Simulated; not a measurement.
# How the atoms sit in AgF

AgF in the hexagonal space group P6₃/mmc, a = 4.098 Å and c = 4.828 Å. The picture shows the structure after relaxing cell and atoms with PBEsol.

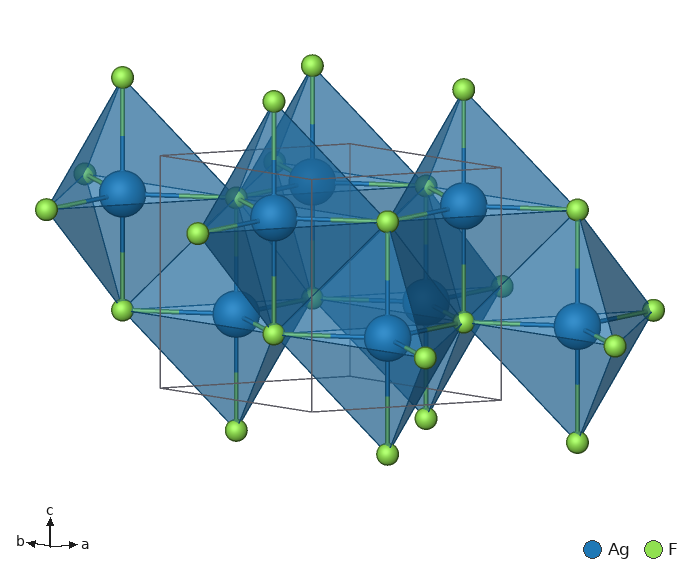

The Ag atoms sit inside the shaded polyhedra. Thin lines mark the conventional cell. Atoms beyond the cell are drawn where they complete the neighbours of those inside.

Each Ag has five F neighbours, 2.37–2.41 Å away, at the corners of a trigonal bipyramid. The AgF₅ trigonal bipyramids share edges and corners with one another. Each F is bound to five Ag. Taken together, the bonds run through the whole crystal in three dimensions.

The conventional cell holds 2 formula units in 70.2 Å³, which makes a density of 6.00 g/cm³. The structure was constructed for the calculation and doesn't come from an experiment.

Cost of the run (cell relaxation, PBEsol, AgF, 4 atoms, k-mesh 12×12×10, cutoff 420 eV): 13 s of wall time on 2 threads of Arm Neoverse V2, shared host.
